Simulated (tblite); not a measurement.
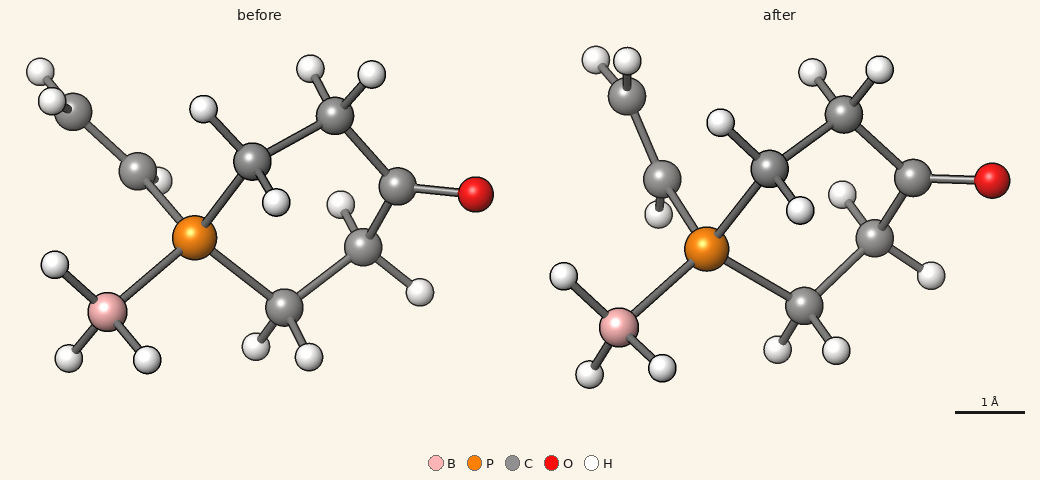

The structure of C7H14BOP before (left) and after (right) a relaxation, at one scale.

The picture is a ball-and-stick view, seen face on.

All numbers below come from GFN2-xTB geometry optimisation, gas phase (tblite). 

**Describe what moved and what it gained.**

Over 114 geometry steps the energy falls by 9.27 kcal/mol. An H atom moves most after the best rigid fit: 1.01 Å. Largest moves by element: H 1.01 Å, C 0.55 Å, B 0.27 Å, P 0.24 Å, O 0.24 Å. Near-neighbour distances that change, for instance: C–P 1.810 → 1.841 Å, C–H 1.119 → 1.093 Å, B–P 1.902 → 1.922 Å, C–H 1.095 → 1.078 Å. Among the angles between lasting bonds that change: C–P–C 110.8° → 101.5°, C–P–C 105.6° → 99.4°, B–P–C 109.6° → 115.5°. Among other motions, torsion angles change about C–P by about 30°.
